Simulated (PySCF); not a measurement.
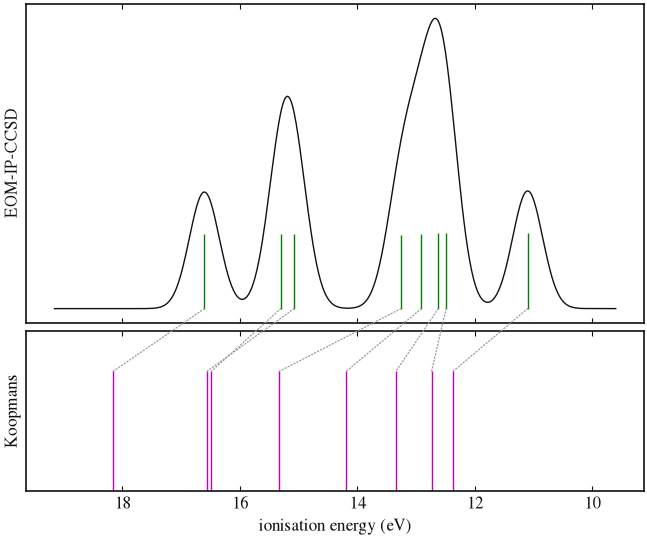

Valence photoelectron lines of C₃H₅NO (3-hydroxypropionitrile), SMILES N#CCCO: vertical EOM-IP-CCSD/aug-cc-pVDZ (frozen core, PySCF 2.14.0, at a PBE0-D3(BJ)/def2-SVP geometry (no frequency check); 8 lines, one for each of the 8 highest orbitals, so a line of a deeper orbital can be missing among them) above, Hartree-Fock orbital energies with the sign turned below, non-relativistic; dotted lines join each line to its leading orbital. Stick heights are one-hole weights (summed over degenerate lines), not cross-sections; Gaussian width 0.60 eV.

**Do correlation and relaxation change the order of the lines?**

Only among lines under 0.15 eV apart or orbitals under 0.1 eV apart: the order is HOMO, HOMO−1, HOMO−2, HOMO−3, HOMO−4, HOMO−6, HOMO−5, HOMO−7.

**List the lines.**

| hole | EOM-IP-CCSD (eV) | Koopmans (eV) | one-hole weight |
| --- | --- | --- | --- |
| HOMO | 11.10 | 12.37 | 0.95 |
| HOMO-1 | 12.49 | 12.73 | 0.96 |
| HOMO-2 | 12.62 | 13.34 | 0.96 |
| HOMO-3 | 12.91 | 14.19 | 0.94 |
| HOMO-4 | 13.26 | 15.33 | 0.94 |
| HOMO-6 | 15.08 | 16.56 | 0.95 |
| HOMO-5 | 15.30 | 16.49 | 0.95 |
| HOMO-7 | 16.61 | 18.16 | 0.94 |

Known limits of this run: small basis, so the lines can lie some tenths of an eV too low; one conformer of a flexible molecule.

Run time: the PySCF run behind this (10 atoms in its input) took 5.6 min (wall time) on one thread of Arm Neoverse V2, with a peak memory of 2.9 GiB. The host was shared, so the time is rough.
